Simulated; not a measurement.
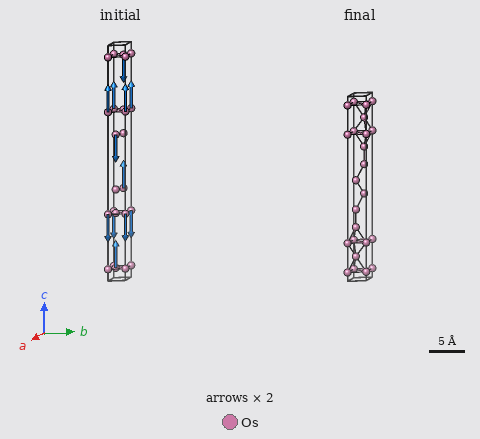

The structure of a crystal of Os (built on the C_166 type) (coarse preliminary run) before (left) and after (right) a relaxation, at one scale. The blue arrows give the displacements (the part carried along by the change of the cell is left out), 2 times their true length.

The picture is a ball-and-stick view of the conventional cell (3 times the calculation's cell), seen slightly off an axis. Lengths and directions refer to the drawn axes.

Case: C type (R-3m, No. 166).

The calculation used DFT PBE, scalar-relativistic, plane waves, PAW. Settings: plane-wave cutoff 420 eV; k-point mesh 9 × 9 × 9; occupations gaussian; smearing width 0.1 eV; no spin polarisation; cell and atoms relaxed; force threshold 0.04 eV/Å; at most 70 steps.

Q: What changed between the two?

A: The largest moves relative to the cell, 2.10 Å, are those of Os atoms. The volume changes by −10.3 %, with a = b 2.557 → 2.735 Å (+6.9 %), c 34.775 → 27.270 Å (−21.6 %). Some distances before and after: Os–Os 8.225 → 2.666 Å, Os–Os 1.477 → 2.683 Å, Os–Os 3.478 → 2.604 Å, Os–Os 2.557 → 2.735 Å. New bonds form: Os–Os (3.48 → 2.60 Å), Os–Os (8.22 → 2.67 Å). The space group stays R-3m (No. 166). Over 24 accepted moves (27 points after the start) the energy falls by 64283 meV per atom. Largest force component: 5.7 eV/Å at the start, 0.0011 eV/Å at the end. The pressure goes from 1424.97 to 0.00 GPa. The line search rejected the trial step at point 20 of the run. The SCF was repeated twice at an unchanged geometry on a basis and grid sized afresh for the cell, which shifted the energy by 0.3 meV per atom at most. The run took about 2.6 core-minutes on a shared host.
